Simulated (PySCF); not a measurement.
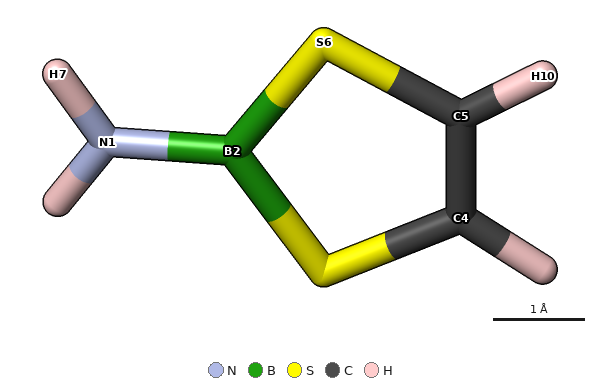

Fig. 1: The structure as given in the input (stick view, seen at a tilt; atoms are numbered from 1 in the order of the input). Bond lengths as drawn: B–N 1.40 Å, B–S 1.82 Å, C–C 1.34 Å, C–H 1.09 Å, C–S 1.75 Å and H–N 1.01 Å.

**NMR shielding calculation of C$_{2}$H$_{4}$BNS$_{2}$**

System: C$_{2}$H$_{4}$BNS$_{2}$, SMILES NB1SC=CS1.
Method: GIAO PBE0/cc-pVTZ NMR shielding, non-relativistic, gas phase (PySCF 2.14.0).

The geometry comes from this level: PBE0-D3(BJ)/def2-SVP. Figures and captions count atoms from 1; the log counts them from 0 in places.

Input file
```
{"job": {"kind": "nmr", "xc": "PBE0", "basis": "cc-pVTZ", "pop": true}, "charge": 0, "multiplicity": 1}
N     -2.246214     0.331005    -0.060693
B     -0.860932     0.128612    -0.022755
S     -0.064146    -1.320891     0.748177
C      1.567523    -0.823978     0.369291
C      1.754808     0.332101    -0.289948
S      0.358663     1.282722    -0.737717
H     -2.672784     1.139434    -0.490302
H     -2.908616    -0.325665     0.326756
H      2.381719    -1.478005     0.687416
H      2.738033     0.718322    -0.564896
```

The first line tells a small driver script what to run in PySCF; the rest is the geometry in Å.

Command:
```bash
OMP_NUM_THREADS=1 python <driver script> task.json out
```

What the program printed
```
coarse grid: 10048 points
cycle   1  E = -954.2823595891  dE =  9.241e-01  |g| = 3.739e-01  |ddm| = 6.403e+00
cycle   2  E = -954.2742675238  dE =  8.092e-03  |g| = 4.399e-01  |ddm| = 1.189e+00
cycle   3  E = -954.3150900019  dE = -4.082e-02  |g| = 6.225e-02  |ddm| = 6.207e-01
cycle   4  E = -954.3160201707  dE = -9.302e-04  |g| = 2.201e-02  |ddm| = 1.287e-01
cycle   5  E = -954.3161333543  dE = -1.132e-04  |g| = 5.764e-03  |ddm| = 3.893e-02
cycle   6  E = -954.3161404116  dE = -7.057e-06  |g| = 2.877e-03  |ddm| = 1.062e-02
final grid: 89600 points
cycle   7  E = -954.3242948686  dE = -2.624e-05  |g| = 1.387e-02  |ddm| = 7.426e-02
cycle   8  E = -954.3242350675  dE =  5.980e-05  |g| = 2.024e-02  |ddm| = 4.539e-02
cycle   9  E = -954.3243403338  dE = -1.053e-04  |g| = 1.432e-03  |ddm| = 2.794e-02
cycle  10  E = -954.3243408549  dE = -5.212e-07  |g| = 4.728e-04  |ddm| = 2.534e-03
cycle  11  E = -954.3243409139  dE = -5.897e-08  |g| = 1.220e-04  |ddm| = 7.754e-04
cycle  12  E = -954.3243409171  dE = -3.226e-09  |g| = 2.418e-05  |ddm| = 1.812e-04
cycle  13  E = -954.3243409173  dE = -1.698e-10  |g| = 5.423e-06  |ddm| = 4.599e-05
```

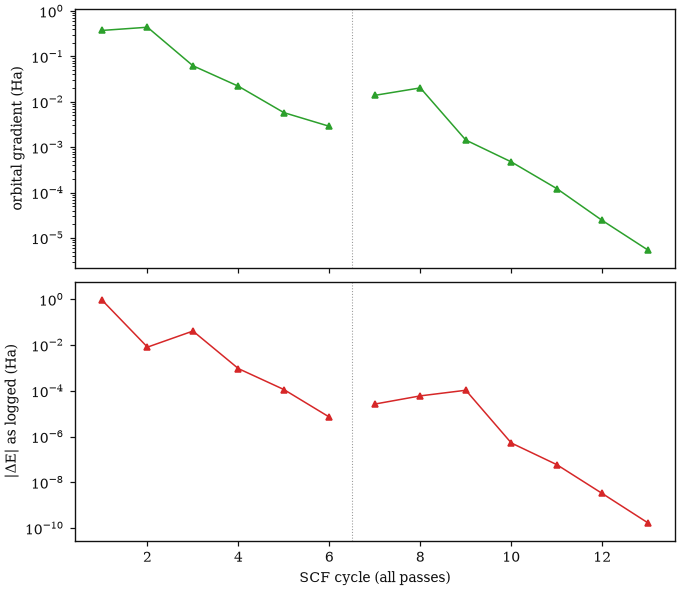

Fig. 2: Convergence of the self-consistent field: orbital gradient and size of the energy change against the SCF cycle. The dotted line marks the change from a coarse to the final integration grid. The first 6 cycles use a coarse grid, the final grid takes over at cycle 7, and the field converges after 13 cycles in all.

```
converged SCF energy = -954.3243409173

GIAO shielding tensors (ppm)
atom      isotropic    diamagn.    paramagn.     s11        s22        s33       span
  0 N      196.556     301.894    -105.338    129.979    228.294    231.396    101.416
  1 B       59.740     197.169    -137.430     35.373     50.345     93.501     58.128
  2 S      446.956    1059.403    -612.447    362.318    485.276    493.274    130.956
  3 C       58.869     253.747    -194.877    -36.382     83.150    129.840    166.222
  4 C       58.839     253.710    -194.872    -36.356     83.111    129.762    166.118
  5 S      447.195    1059.391    -612.196    362.354    485.710    493.520    131.166
  6 H       28.080      29.498      -1.418     21.599     26.220     36.422     14.823
  7 H       28.079      29.501      -1.423     21.593     26.229     36.414     14.821
  8 H       24.891      29.396      -4.505     21.476     25.613     27.584      6.108
  9 H       24.898      29.393      -4.495     21.475     25.619     27.601      6.126
```

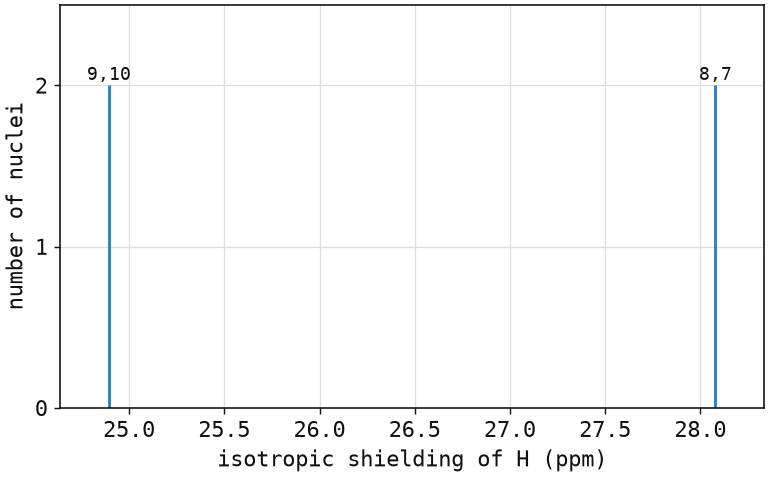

Fig. 3: Isotropic shieldings of the hydrogen nuclei in this fixed geometry, labelled by atom number; shielding grows to the right, so chemical shift grows to the left. The least shielded is H9 (24.9 ppm), the most shielded H7 (28.1 ppm).

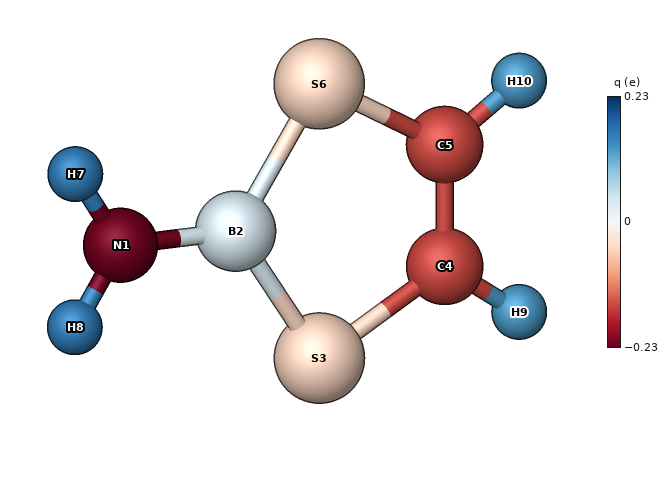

Fig. 4: Mulliken charges, as the colour of each atom (ball-and-stick view, seen at a tilt; atoms are numbered from 1 in the order of the input; Mulliken charges depend strongly on the basis). By element: N −0.22, B +0.04, S −0.05, C −0.15 and H +0.13 to +0.16 e.

Results in brief

```csv
quantity,value
outcome,converged
total energy,−954.324341 hartree
HOMO,−6.08 eV
LUMO,0.12 eV
dipole moment,1.08 D
"isotropic shielding, N",196.6 ppm
"isotropic shielding, B",59.7 ppm
"isotropic shielding, S",447.0 to 447.2 ppm
"isotropic shielding, C",58.8 ppm
"isotropic shielding, H",24.9 to 28.1 ppm
hardware,"1 CPU thread, shared host"
wall time,28 s
peak memory,0.93 GiB
```

Hardware used: one thread of Arm Neoverse V2. The machine was shared with other jobs.
